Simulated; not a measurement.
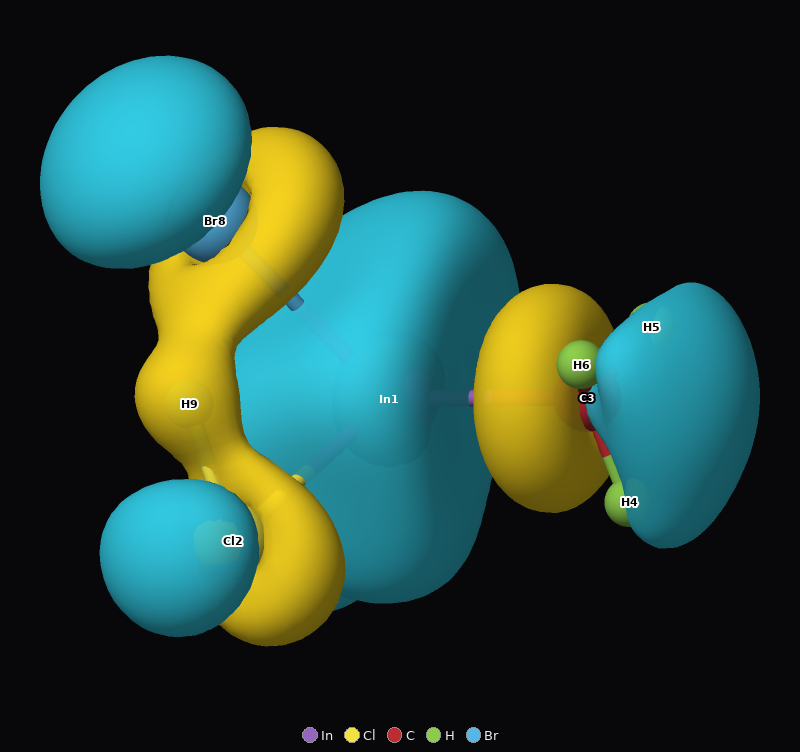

The picture shows: CH$_{4}$BrCl$_{2}$In. The LUMO at ±0.06 Å⁻³ᐟ² (yellow and cyan are the two phases), seen from one side.

Core potentials replace the inner electrons of In.

Computed with RKS LDA/def2-SVP.

Input file:

```
crystal:
  periodic: [false, false, false]
  atoms:
    - { symbol: In, position_ang: [-0.040896, 0.693869, -0.570104] }
    - { symbol: Cl, position_ang: [0.08389, -0.123631, 2.962915] }
    - { symbol: C, position_ang: [1.889305, 0.047805, -1.12806] }
    - { symbol: H, position_ang: [1.929811, -1.052295, -1.005036] }
    - { symbol: H, position_ang: [2.0607, 0.325393, -2.187111] }
    - { symbol: H, position_ang: [2.622905, 0.551341, -0.469403] }
    - { symbol: Cl, position_ang: [-2.09943, -0.280128, -1.035116] }
    - { symbol: Br, position_ang: [-0.416881, 2.966199, 0.620565] }
    - { symbol: H, position_ang: [-0.198104, 1.157746, 2.67145] }
basis:
  gaussian: { orbitals: def2-SVP }
hamiltonian:
  xc: lda
relax:
  f_tol: 0.03
  max_steps: 50
output:
  orbitals: {}
```

Run with:

```sh
dft run input.yaml --threads 4 --pin off --max-ram 5120MiB --backend cpu --events-out ev --progress --plain --runs-dir out
```

The fields are those of the run's last geometry, not of the input's.

**Where does this orbital lie, and at what energy?**

By Hirshfeld shares it lies mainly on In1 (about 35 %), Cl7 (about 15 %), C3 (about 15 %), Br8 (about 15 %) and Cl2 (about 5 %). Its energy is −2.49 eV.

The LDA/def2-SVP relaxation behind this (9 atoms in its input) took 11 s of wall time on 4 threads of Arm Neoverse V2, with a peak memory of 0.2 GiB. The host was shared, and the program was a development build.
